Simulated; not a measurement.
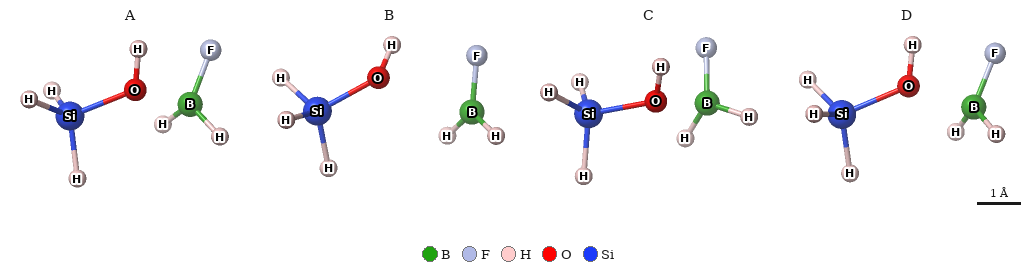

4 geometries from one relaxation of BSiH$_{6}$OF, in shuffled order. A ball-and-stick model, seen at a tilt.

The run was meant to prepare an end point of a later path (reaction) calculation, from a guessed geometry; whether the relaxed structure still is that end point isn't judged here.

The calculation used an electronic-structure code, RKS PBE0-D4/6-31G*. Set-up: no spin polarisation; force threshold 0.03 eV/Å; at most 50 steps.

Q: Put them in the order of the run, from the start to the converged end.

A: B, D, A, C. They are steps 0, 9, 18, 32, at +0.321 eV, +0.070 eV, +0.022 eV relative to the last. An H atom moves most after the best rigid fit: 1.27 Å. Largest moves by element: H 1.27 Å, F 0.80 Å, O 0.71 Å, B 0.60 Å, Si 0.35 Å. Among the contacts that change: B–O 2.604 → 1.713 Å, B–Si 3.709 → 2.851 Å, O–Si 1.667 → 1.721 Å, B–F 1.329 → 1.374 Å. Among the angles between lasting bonds that change: H–B–H 124.8° → 118.1°, Si–O–H 122.3° → 116.5°, O–Si–H 110.8° → 106.2°. Among other motions, groups turn about O–Si by about 100°. Over 27 accepted moves (32 points after the start) the energy falls by 0.321 eV. The largest force component goes from 0.76 to 0.0093 eV/Å. The line search rejected the trial steps at points 1, 10, 16, 20, 27 of the run, counted from 0.

Time and hardware: a run of the PBE0-D4/6-31G* relaxation behind this (10 atoms in its input) took 63 s of wall time on one thread of Intel Xeon Platinum 8488C (Sapphire Rapids), with a peak memory of 0.16 GiB. Command: `dft run input.yaml --threads 1 --pin off --max-ram 2048MiB --backend cpu --events-out ev --progress --plain --runs-dir out`. The host was shared, and the program was a development build.
